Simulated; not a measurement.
**Single-point calculation of CaS**

CaS (2 atoms in the cell), computed with DFT, RPBE, plane waves, PAW, spin-polarised.

The structure was built on a prototype by a generator; it need not be a known phase.

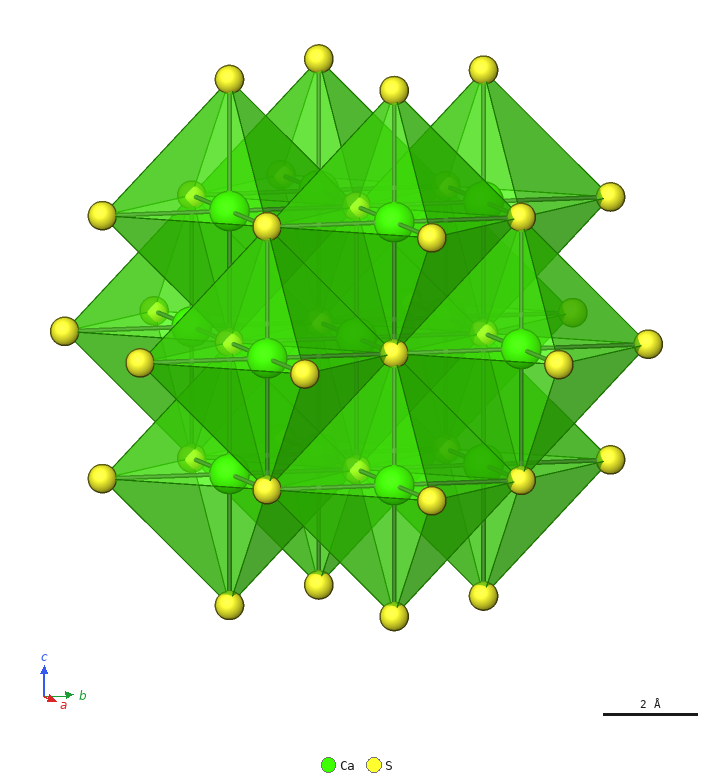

*The structure as given in the input (polyhedral view of the cell 4 times as large as that of the calculation, set on its symmetry axes, seen slightly off an axis; polyhedra are completed across the faces of the cell). An atom can appear more than once, as a periodic image.*

The input:
```yaml
crystal:
  lattice:
    - [0.0, 2.8430011916, 2.8430011916]
    - [2.8430011916, 0.0, 2.8430011916]
    - [2.8430011916, 2.8430011916, 0.0]
  atoms:
    - { symbol: Ca, position: [0.5, 0.5, 0.5], spin: 2.0 }
    - { symbol: S, position: [0.0, 0.0, 0.0], spin: -0.5 }
basis:
  ecutwfc: 420
  ecutrho_ratio: 4
kpoints:
  mp_grid: { grid: [8, 8, 8] }
hamiltonian:
  xc: rpbe
scf:
  occupations: { method: gaussian, width: 0.05 }
  algorithm: direct_min
output:
  forces: true
  stress: true
  write_density: true
  write_potential: true
  elf: true
  volumetric_format: npy
magnetization:
  spin_polarized: true
```

Hardware: 4 threads of Arm Neoverse V1, 24 GiB of memory available, shared host.

Launched with:
```bash
dft run input.yaml --threads 4 --pin off --max-ram 8192MiB --backend cpu --events-out ev --progress --plain --runs-dir out
```

Log:
```
Engine: dft, aarch64-unknown-linux-gnu
Pseudopotentials: kind: paw
Pseudopotential: Ca, paw, valence charge 10, recommended cutoff 420 eV (normal), Ca.paw
Pseudopotential: S, paw, valence charge 6, recommended cutoff 420 eV (normal), S.paw
Functional definition: RPBE
  parameter kappa = 0.804
  parameter beta = 0.06672455060314922
  exchange = rpbe_x(kappa = kappa, mu = beta*pi^2/3)
  correlation = pbe_c(beta = beta)
Crystal: 2 atoms, lattice volume = 45.958 Å³
Basis set: ecut = 420 eV, 893 PW (Γ), exchange–correlation on 54×54×54 points (8 copies of the dense FFT grid, shifted against one another)
Bands: 14, of which v1, the nominal top of the filled ones, is band 8 counted from 1 (7 counted from 0)
Symmetry: 48 space group operations
Space group: Fm-3m (ITA 225), of the structure as read, at distance tolerance 3.6e-5 Å
Magnetic group: BNS 225.116 (UNI 1618), of the structure as read, at distance tolerance 3.6e-5 Å
k-points: 29 of 512
Non-local potential: Ca, projectors of the file, l = 0: 3, l = 1: 2, l = 2: 2
Non-local potential: S, projectors of the file, l = 0: 2, l = 1: 2, l = 2: 2
PAW form: soft (Blöchl's): semilocal exchange-correlation on the pseudo side does not see the compensation charge
PAW frozen core: Ca, regenerated for the run's functional, and the local potential with it (the file was generated under x = pbe(κ = 0.804, μ = 0.2195149727645171), c = pbe(β = 0.06672455060314922))
PAW frozen core: S, regenerated for the run's functional, and the local potential with it (the file was generated under x = pbe(κ = 0.804, μ = 0.2195149727645171), c = pbe(β = 0.06672455060314922))
PAW one-centre angular grid: Ca, 110 points (default); XC on 64 Gauss nodes
PAW one-centre angular grid: S, 110 points (default); XC on 64 Gauss nodes
Initial density: superposition of atomic densities (chi_scale 0.1, normalization cell, long waves kept (reshape's long-wave potential 0.00 eV rms))
Starting moments: Σ|m| = 2.5 μB on 2 of 2 sites
Initial wavefunctions: pseudopotential atomic-orbital guess
Functional: x = rpbe, c = pbe(β = 0.06672455060314922)
iter 1 solved again at ethr=5.11e-3 eV; its pass at ethr=1.00e-1 eV (dr2=8.18e-1 eV) is discarded
SCF iter   1: F=—  HF=-2730.356022 eV  |F-HF|=—  |Δ(HF+E_count)|=         —  Δρ=8.39e-2 (↑5.38e-2 ↓8.39e-2)  dr2=8.27e-1  dr2_m=1.95e0  M=0.000 μB ∫|m|=0.286 μB  β_m=0.30  ethr=5.11e-3  ⟨swp⟩=3.3  Hψ=4970  notcnv=0
preconditioner: auto → none  [insulator: Δε(μ)=1.223 eV  Ē_g=9.092 eV  σ=0.050 eV  W_gap=1.00  n_scr=14 (ndim 8)  ℏωp=15.5 eV  f_vac=0.000  D(μ)=0.00/eV (n_scr^D=0)  ε∞_Penn≈3.9]
SCF iter   2: F=—  HF=-2730.540990 eV  |F-HF|=—  |Δ(HF+E_count)|=   1.85e-1  Δρ=5.53e-2 (↑4.40e-2 ↓5.53e-2)  dr2=1.94e-1  dr2_m=1.01e0  M=0.000 μB ∫|m|=0.197 μB  β_m=0.30  ethr=5.11e-3  ⟨swp⟩=3.9  Hψ=2061  notcnv=0  defer=48
SCF iter   3: F=—  HF=-2730.734075 eV  |F-HF|=—  |Δ(HF+E_count)|=   1.93e-1  Δρ=3.56e-2 (↑3.52e-2 ↓3.56e-2)  dr2=3.59e-2  dr2_m=5.20e-1  M=0.000 μB ∫|m|=0.147 μB  β_m=0.30  ethr=1.21e-3  ⟨swp⟩=4.4  Hψ=2342  notcnv=1  defer=37
iter 4 solved again at ethr=1.92e-5 eV; its pass at ethr=2.24e-4 eV (dr2=3.07e-3 eV) is discarded
SCF iter   4: F=—  HF=-2730.857968 eV  |F-HF|=—  |Δ(HF+E_count)|=   1.24e-1  Δρ=2.59e-2 (↑2.59e-2 ↓2.44e-2)  dr2=3.09e-3  dr2_m=2.65e-1  M=0.000 μB ∫|m|=0.114 μB  β_m=0.30  ethr=1.92e-5  ⟨swp⟩=2.4  Hψ=3642  notcnv=0  defer=4
SCF iter   5: F=—  HF=-2730.914632 eV  |F-HF|=—  |Δ(HF+E_count)|=   5.67e-2  Δρ=1.80e-2 (↑1.78e-2 ↓1.80e-2)  dr2=1.13e-4  dr2_m=1.35e-1  M=0.000 μB ∫|m|=0.089 μB  β_m=0.30  ethr=1.92e-5  ⟨swp⟩=3.6  Hψ=2286  notcnv=0  defer=1
SCF iter   6: F=—  HF=-2730.943023 eV  |F-HF|=—  |Δ(HF+E_count)|=   2.84e-2  Δρ=1.29e-2 (↑1.28e-2 ↓1.29e-2)  dr2=1.34e-5  dr2_m=6.94e-2  M=0.000 μB ∫|m|=0.069 μB  β_m=0.30  ethr=7.06e-7  ⟨swp⟩=3.9  Hψ=2353  notcnv=0
SCF iter   7: F=—  HF=-2730.957743 eV  |F-HF|=—  |Δ(HF+E_count)|=   1.47e-2  Δρ=9.22e-3 (↑9.22e-3 ↓9.19e-3)  dr2=2.52e-6  dr2_m=3.57e-2  M=0.000 μB ∫|m|=0.054 μB  β_m=0.30  ethr=8.36e-8  ⟨swp⟩=4.8  Hψ=2429  notcnv=0
Mixer restart at iter 7: flushing history
spin-set hold released at iteration 7 (site moments contracting): the magnetisation degrees of freedom join the quasi-Newton model from the next iteration; the mixer history was flushed
SCF iter   8: F=—  HF=-2730.965436 eV  |F-HF|=—  |Δ(HF+E_count)|=   7.69e-3  Δρ=6.62e-3 (↑6.62e-3 ↓6.61e-3)  dr2=6.94e-7  dr2_m=1.84e-2  M=0.000 μB ∫|m|=0.043 μB  ethr=1.58e-8  ⟨swp⟩=5.1  Hψ=2410  notcnv=0
Mixer restart at iter 8: flushing history
SCF iter   9: F=—  HF=-2730.974150 eV  |F-HF|=—  |Δ(HF+E_count)|=   8.71e-3  Δρ=3.67e-4 (↑3.48e-4 ↓3.67e-4)  dr2=3.34e-7  dr2_m=5.37e-5  M=0.000 μB ∫|m|=0.008 μB  ethr=4.34e-9  ⟨swp⟩=6.0  Hψ=3483  notcnv=0
SCF iter  10: F=—  HF=-2730.974246 eV  |F-HF|=—  |Δ(HF+E_count)|=   9.65e-5  Δρ=1.80e-5 (↑1.80e-5 ↓1.28e-5)  dr2=5.86e-8  dr2_m=9.63e-8  M=0.000 μB ∫|m|=0.000 μB  ethr=2.09e-9  ⟨swp⟩=4.8  Hψ=2056  notcnv=0
SCF iter  11: F=—  HF=-2730.974247 eV  |F-HF|=—  |Δ(HF+E_count)|=   2.94e-7  Δρ=8.31e-7 (↑2.59e-7 ↓8.31e-7)  dr2=2.09e-10  dr2_m=9.28e-11  M=0.000 μB ∫|m|=0.000 μB  ethr=3.66e-10  ⟨swp⟩=2.9  Hψ=1444  notcnv=0
SCF iter  12: F=-2730.974247 eV  HF=-2730.974247 eV  |F-HF|=9.09e-13  |Δ(HF+E_count)|=  6.19e-10  Δρ=1.01e-7 (↑1.01e-7 ↓7.18e-8)  dr2=5.70e-12  dr2_m=1.96e-12  M=0.000 μB ∫|m|=0.000 μB  ethr=1.31e-12  ⟨swp⟩=4.0  Hψ=1923  notcnv=0
SCF iter  13: F=-2730.974247 eV  HF=-2730.974247 eV  |F-HF|=1.36e-12  |Δ(HF+E_count)|=  4.55e-13  Δρ=1.02e-7 (↑1.02e-7 ↓7.19e-8)  dr2=5.69e-12  dr2_m=1.98e-12  M=0.000 μB ∫|m|=0.000 μB  ethr=1.00e-12  ⟨swp⟩=4.0  Hψ=1976  notcnv=0
SCF 1 converged in 13 iterations: F = -2730.974247 eV  dr2 = 5.69e-12
  Residual-converged pass: ⟨swp⟩=4.2  Hψ=2003  notcnv=0  max |occ|·‖R‖ = 9.7e-9 eV (tolerance 1.0e-8 eV)  dr2=5.58e-12  dr2_m=2.00e-12  dr2_onsite=9.24e-13  max |Δocc| = 8.3e-272
  greatest PAW one-centre occupation: 0.995 electrons in one spin orbital (limit 2), on the Ca atom at site 0 (counted from 0), in its partial waves of l = 0
```

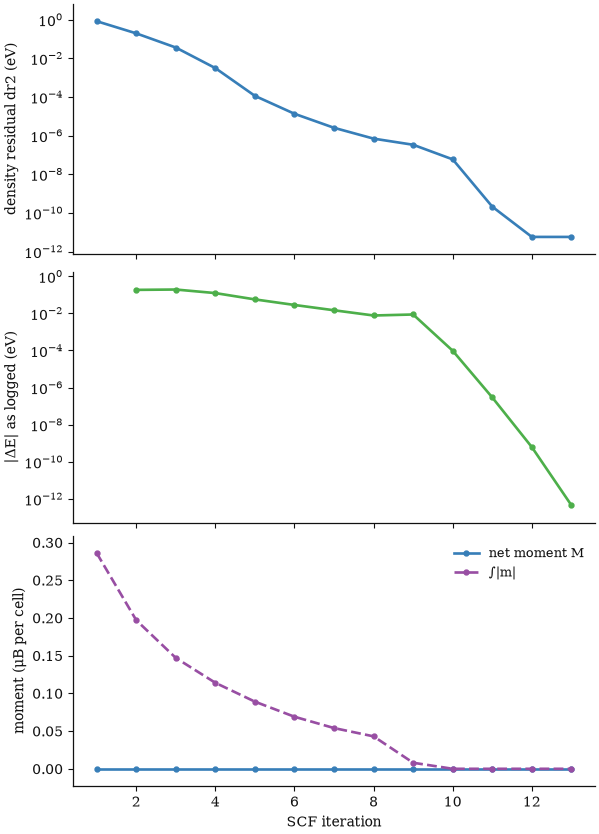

*Convergence of the self-consistent field: density residual dr2, size of the energy change and magnetic moment against the SCF iteration.*

The residual falls at every step. The net moment stays at 0.0 μB per cell, and ∫|m| falls to zero.

```
WARN: the starting moments were not kept: the SCF closed with an absolute magnetisation of 7.8e-7 μB, where they sum to 2.5 μB in size (2 sites). That is at most 0.1 of that sum. Measured as dr2_m measures the in/out step, that magnetisation stands 1.1e-13 eV from none, at or under the dr2_threshold of 1.0e-7 eV: it is no larger than a step whose dr2_m would equal this threshold. The system may hold no moment; this SCF shows only that its start led to no more than that. To try another start: raise the starting moments (crystal.atoms[].spin, magnetization.per_species, magnetization.initial_magnetization, or on a non-collinear deck that types none of these the spinor_matrix: blocks that start its atoms; where the total moment is fixed, keep their sum and leave initial_magnetization as it is; typed ones take the place of any that the run laid by itself, positive ones on a crystal's lanthanoids without a Hubbard term where scf.initial_density.shell_occupations: [] is typed) or, if the notice of its spin-set hold's release reads "site moments contracting" or "site moments show no strong build", lengthen the hold (scf.mixing.spin_hold: { on: { confirm: 4 } }). Each may lead to a state that holds a moment. A second SCF, from the converged charge density, with the starting moments and any scf.initial_density.shell_occupations laid on it anew, would have followed, and was not run: the deck does not ask for one (magnetization.retry_lost_moments is false, the default). To let it run, set magnetization.retry_lost_moments: true and run the deck again, where that key's refused combinations let it; where memory then withholds it, that run's warning says so.
SCF converged after 13 iterations
Magnetization: 0.0000 μB (8.0000 up, 8.0000 down)
Absolute magnetization: 0.0000 μB (∫|ρ↑−ρ↓|, with the PAW one-centre terms)
Spin contamination: 0.0000 ħ² per cell (⟨S²⟩ above its minimum at these occupations)
Per-site moments (μB) at R_I (Å): [(1.0552416870740015e-7, 1.172737991535), (-3.0857539753536665e-7, 1.172737991535)]
Free energy (F): -2730.974247 eV
Harris-Foulkes:  -2730.974247 eV  (|F-HF|=1.36e-12)
Internal energy: -2730.974247 eV  (E = F + TS)
E sigma→0 (E₀):  -2730.974247 eV
Fermi energy:    7.359431 eV
--- Per-component energies (eV) ---
  E_band       = -132.527357
  E_kinetic    = 387.126700
  E_local      = -820.798204  (includes V_loc(G=0)·N_el)
  E_nonlocal   = 90.177190
  E_hartree    = 270.366911
  E_xc         = -237.037391
  E_vxc        = -261.210556  (∫ρ·V_xc dr)
  E_paw        = -1465.587948  (= ΣΔE_a)
  E_vpaw       = -68.556256  (= ΣTr[D̂ρ^β])
  E_aug_tail   = -0.000004  (compensation charges beyond the density's cutoff)
  E_ewald      = -955.133691
  E_core_change = -0.087810  (= ΣΔE_core)
  E_smearing   = -0.000000  (= −TS)
  E_closure    = 0.000000  (closes the sum)
  Σ components = -2730.974247   (vs F -2730.974247, Δ=0.00e0)
--- Forces (eV/Å), atoms counted from 1 ---
  atom   1  Ca     0.00000000    -0.00000000    -0.00000000
  atom   2  S      0.00000000    -0.00000000    -0.00000000
  max |Σ_I F_I| component: 3.79e-29 eV/Å
--- Stress (GPa, compression-positive) ---
        3.035859       0.000000       0.000000
        0.000000       3.035859      -0.000000
       -0.000000       0.000000       3.035859
  P = ⅓ Tr σ = 3.0359 GPa (30.359 kbar)
--- Band table (eV; the first three rows and the last of 58) ---
  k-point 0 ↑: bands = ["-33.1911", "-14.1081", "-14.1081", "-14.1081", "-5.1955", "6.1217", "6.1217", "6.1217", "10.3884", "10.3884", "10.3884", "10.5002", "10.9391", "10.9391"]
  k-point 1 ↑: bands = ["-33.1895", "-14.1330", "-14.1100", "-14.1100", "-5.0887", "5.4808", "5.9002", "5.9002", "10.4015", "10.6149", "10.6149", "11.2386", "11.3452", "11.3452"]
  k-point 2 ↑: bands = ["-33.1855", "-14.1918", "-14.1145", "-14.1145", "-4.8175", "4.3336", "5.4621", "5.4621", "10.5331", "11.1908", "11.1908", "12.3593", "12.3593", "12.5579"]
  k-point 28 ↓: bands = ["-33.1763", "-14.1922", "-14.1922", "-14.1659", "-4.4602", "4.3628", "4.3628", "4.5929", "11.0500", "11.0500", "12.2165", "12.6185", "13.0048", "15.5740"]
```

File rho_z.tsv:
```
# z_ang	rho[e/angstrom^3]	rho_spin[e/angstrom^3]
# format = dft-planar-average/11
# lattice	0.000000000	2.843001192	2.843001192
# lattice	2.843001192	0.000000000	2.843001192
# lattice	2.843001192	2.843001192	0.000000000
# sites	2
# site	20	2.843001192	2.843001192	2.843001192
# site	16	0.000000000	0.000000000	0.000000000
0.000000	2.989620e-1	-6.984504e-8
0.148912	2.994650e-1	-6.965480e-8
0.297823	2.985226e-1	-6.655137e-8
0.446735	2.911132e-1	-5.561661e-8
0.595646	2.745827e-1	-3.510745e-8
0.744558	2.523583e-1	-9.482283e-9
0.893469	2.342851e-1	1.318483e-8
1.042381	2.336694e-1	2.715004e-8
1.191292	2.620328e-1	3.367123e-8
1.340204	3.229192e-1	3.949267e-8
1.489115	4.076105e-1	4.726093e-8
1.638027	4.968130e-1	4.906330e-8
1.786938	5.688470e-1	3.789636e-8
1.935850	6.082437e-1	2.361568e-8
2.084761	6.082437e-1	2.361568e-8
2.233673	5.688470e-1	3.789636e-8
2.382584	4.968130e-1	4.906330e-8
2.531496	4.076105e-1	4.726093e-8
2.680407	3.229192e-1	3.949267e-8
2.829319	2.620328e-1	3.367123e-8
2.978230	2.336694e-1	2.715004e-8
3.127142	2.342851e-1	1.318483e-8
3.276053	2.523583e-1	-9.482283e-9
3.424965	2.745827e-1	-3.510745e-8
3.573876	2.911132e-1	-5.561661e-8
3.722788	2.985226e-1	-6.655137e-8
3.871699	2.994650e-1	-6.965480e-8
```

File v_z.tsv:
```
# z_ang	v_es[eV]	v_tot_up[eV]	v_tot_dn[eV]
# format = dft-planar-average/11
# xc	rpbe
# density_cutoff_ev	1680
# datasets	Ca=:simpson_from_first_knot:soft:shift=291971	S=:simpson_from_first_knot:soft:shift=436211
# lattice	0.000000000	2.843001192	2.843001192
# lattice	2.843001192	0.000000000	2.843001192
# lattice	2.843001192	2.843001192	0.000000000
# sites	2
# site	20	2.843001192	2.843001192	2.843001192
# site	16	0.000000000	0.000000000	0.000000000
0.000000	3.343564e0	-6.730958e0	-6.730959e0
0.148912	3.379029e0	-6.593710e0	-6.593710e0
0.297823	3.510338e0	-6.195121e0	-6.195121e0
0.446735	3.816660e0	-5.561263e0	-5.561262e0
0.595646	4.357854e0	-4.735219e0	-4.735219e0
0.744558	5.033005e0	-3.850738e0	-3.850738e0
0.893469	5.504565e0	-3.248437e0	-3.248437e0
1.042381	5.432022e0	-3.286864e0	-3.286863e0
1.191292	4.739378e0	-4.042795e0	-4.042794e0
1.340204	3.612523e0	-5.289016e0	-5.289016e0
1.489115	2.310906e0	-6.717951e0	-6.717952e0
1.638027	1.080025e0	-8.065272e0	-8.065272e0
1.786938	1.340845e-1	-9.107863e0	-9.107863e0
1.935850	-3.770334e-1	-9.675296e0	-9.675296e0
2.084761	-3.770334e-1	-9.675296e0	-9.675296e0
2.233673	1.340845e-1	-9.107863e0	-9.107863e0
2.382584	1.080025e0	-8.065272e0	-8.065272e0
2.531496	2.310906e0	-6.717951e0	-6.717952e0
2.680407	3.612523e0	-5.289016e0	-5.289016e0
2.829319	4.739378e0	-4.042795e0	-4.042794e0
2.978230	5.432022e0	-3.286864e0	-3.286863e0
3.127142	5.504565e0	-3.248437e0	-3.248437e0
3.276053	5.033005e0	-3.850738e0	-3.850738e0
3.424965	4.357854e0	-4.735219e0	-4.735219e0
3.573876	3.816660e0	-5.561263e0	-5.561262e0
3.722788	3.510338e0	-6.195121e0	-6.195121e0
3.871699	3.379029e0	-6.593710e0	-6.593710e0
```

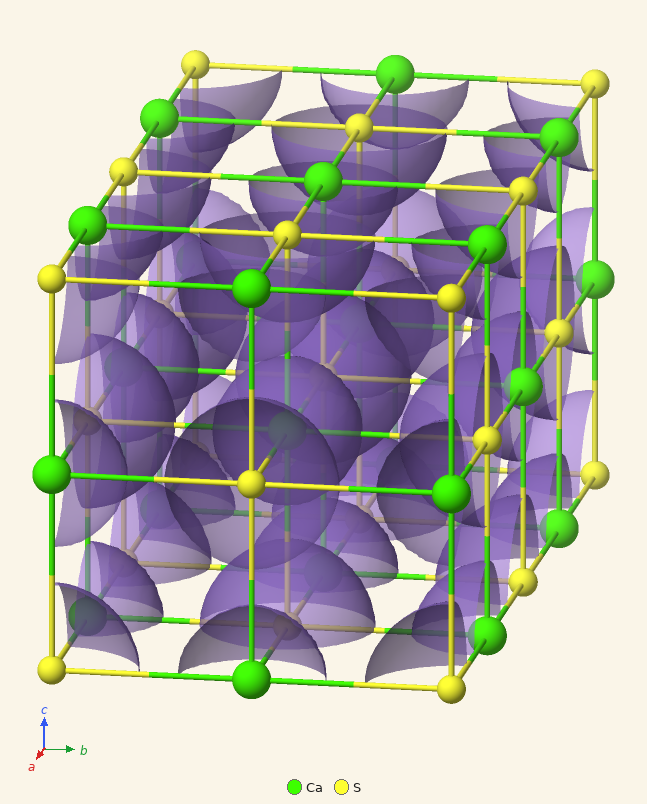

*Isosurface of the valence electron density at 0.3 e/Å³ (purple), seen slightly off an axis. Sticks mark near contacts. The outline is the cell set on symmetry axes.*

At this value the density breaks into separate islands; it holds about 75 % of the electrons treated as valence (semicore included). It is pinched off along the Ca–S (2.84 Å) contacts. On the grid the lowest density along these lines, outside the cores, is 0.18 e/Å³ (Ca–S, 2.84 Å). The fields are those of the smooth PAW valence density.

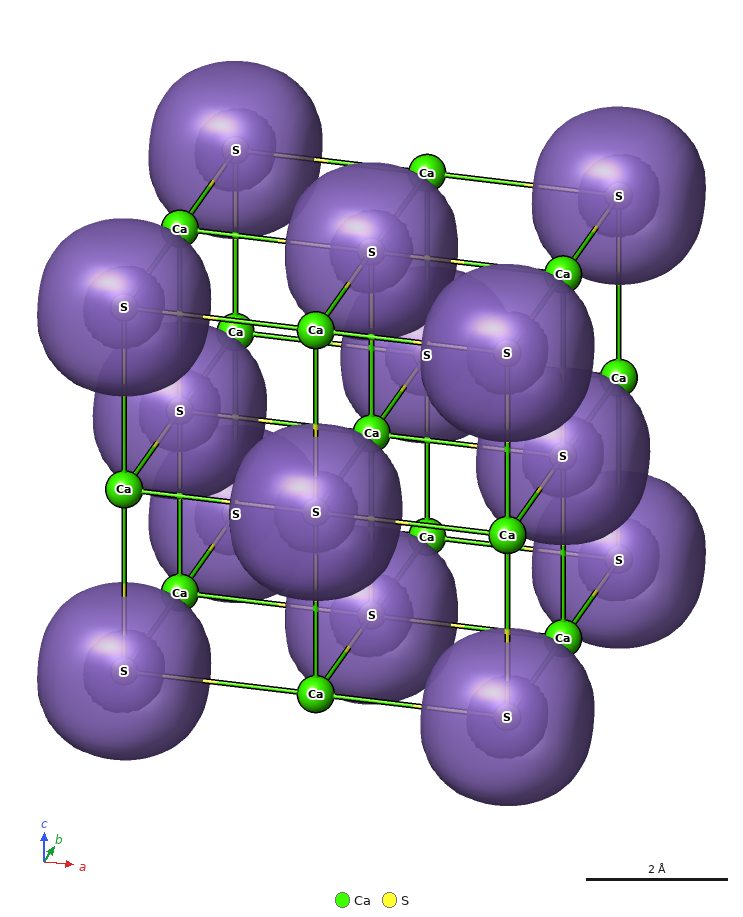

*Isosurface of the ELF at 0.75 (purple), seen at an oblique angle. Only the valence region is drawn (cores and ρ < 0.01 e/Å³ removed). Sticks mark near contacts. The outline is the cell set on symmetry axes.*

Profiles from the grid: Ca–S (2.84 Å): the ELF is about 0.30 at the midpoint, as expected for two separate closed shells.

Summary:

```json
{"quantity": "outcome", "value": "converged"}
{"quantity": "space group (tolerance 0.01 Å)", "value": "Fm-3m (225)"}
{"quantity": "electrons treated", "value": "16"}
{"quantity": "free energy", "value": "−2730.9742 eV"}
{"quantity": "Fermi energy", "value": "7.359 eV"}
{"quantity": "gap on the k-point mesh", "value": "2.48 eV"}
{"quantity": "net moment of the cell", "value": "0.00 μB"}
{"quantity": "integrated absolute moment", "value": "0.00 μB"}
{"quantity": "pressure", "value": "3.04 GPa"}
{"quantity": "largest force (length of the vector)", "value": "under 0.001 eV/Å"}
{"quantity": "wall time", "value": "2.7 s (CPU time 9.6 s)"}
{"quantity": "peak memory", "value": "0.33 GiB"}
```

Notes:

Settings chosen away from the usual ones: hamiltonian.xc = "rpbe", magnetization = {"spin_polarized": true}, scf.algorithm = "direct_min". The program warns: some starting moments were not kept.
